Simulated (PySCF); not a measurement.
Consider C$_{3}$HO$_{3}$Pt (SMILES [H][Pt-](<-[C-]#[O+])(<-[C-]#[O+])<-[C-]#[O+]) (charge −1).

The calculation's input:

```
{"job": {"kind": "uv", "xc": "CAM-B3LYP", "basis": "def2-SVPD", "ip": false, "nstates": 10}, "charge": -1, "multiplicity": 1}
Pt     0.030765    -0.013380     0.077635
H      0.085127    -0.020630     1.755189
C      1.918988     0.005559    -0.309679
O      3.069077     0.016974    -0.445516
C     -0.950336     1.615162    -0.235647
O     -1.554330     2.597815    -0.337870
C     -0.934280    -1.648925    -0.241310
O     -1.526770    -2.638235    -0.346502
```

Launched as:

```sh
OMP_NUM_THREADS=1 python probes_run.py task.json out
```

Geometry: PBE0-D3(BJ)/def2-SVP; core potentials replace the inner electrons of Pt.

These are results of CAM-B3LYP/def2-SVPD, SCF density, gas phase, scalar-relativistic core potentials on the heavy atoms in PySCF 2.14.0, not measurements.

### What can the converged electron density and electron localisation function tell about the bonding?

C–O (1.16 Å): the density is about 3.8 e/Å³ at the midpoint; the ELF peaks at about 0.85 between the atoms (a multiple bond).
C–Pt (1.93 Å): ρ at the midpoint is about 1.2 e/Å³, with its minimum of 1.1 e/Å³ about 0.8 Å from C; the ELF peaks at about 0.90 in the valence shell of C, 0.6 Å from its nucleus, and drops to about 0.25 between the two atoms.

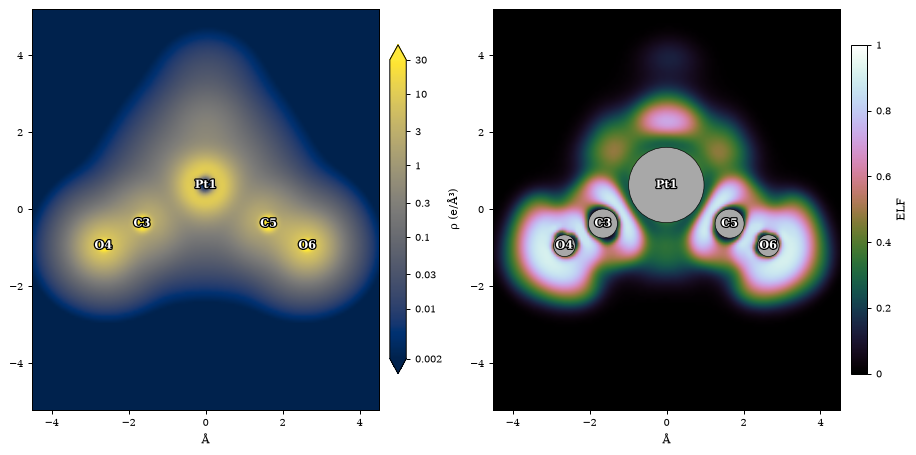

Computed electron density and electron localisation function on the plane of atoms C3, Pt1 and C5, in this order. Grey discs cover the atomic cores in the ELF map. 

The TDDFT CAM-B3LYP/def2-SVPD run behind this (8 atoms in its input) needed 40 s of wall time on one thread of Arm Neoverse V2, with a peak memory of 0.89 GiB. The host was shared with other jobs, which can slow a run.
